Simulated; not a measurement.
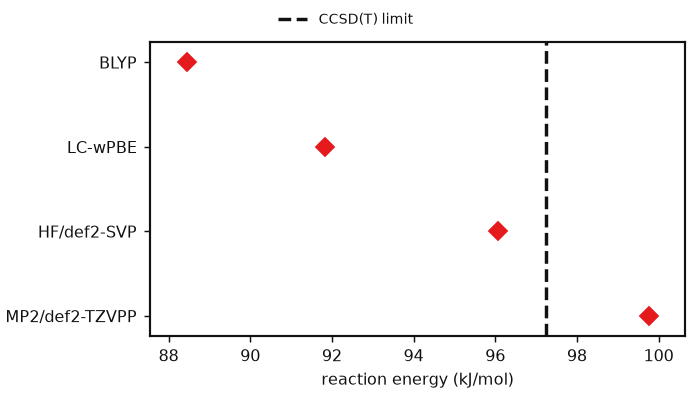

Electronic reaction energy of HfHOBrClF ([OH][Hf]([F])([Cl])[Br]) + NH₃ (N) → HfNH₃OClF ([NH2][Hf]([OH])([F])[Cl]) + HBr (Br) (SMILES in brackets) at several levels (functionals in def2-TZVPP unless a basis is named), isolated molecules at PBE0-D4 triple-zeta geometries, minima by their frequencies, no zero-point or thermal terms. The line is frozen-core CCSD(T) at the basis limit (MP2 extrapolated from triple and quadruple zeta, plus CCSD(T) less MP2 in a smaller set). The distance of HF/def2-SVP and MP2/def2-TZVPP to the limit includes basis error. Core potentials past Kr.

Which level comes closest to the line (CCSD(T) limit), and which misses most?

Answer. Closest HF/def2-SVP (96.1 kJ/mol), against 97.2 kJ/mol; farthest BLYP (88.4 kJ/mol).

What range do the values span, the line included?

Answer. From 88.4 kJ/mol (BLYP) to 99.8 kJ/mol (MP2/def2-TZVPP).

Note: no scalar relativity up to krypton; outer-core shells are correlated without core-valence functions, which makes the correlated values less sure; spin-orbit coupling is left out, and with Hf it can shift these values.
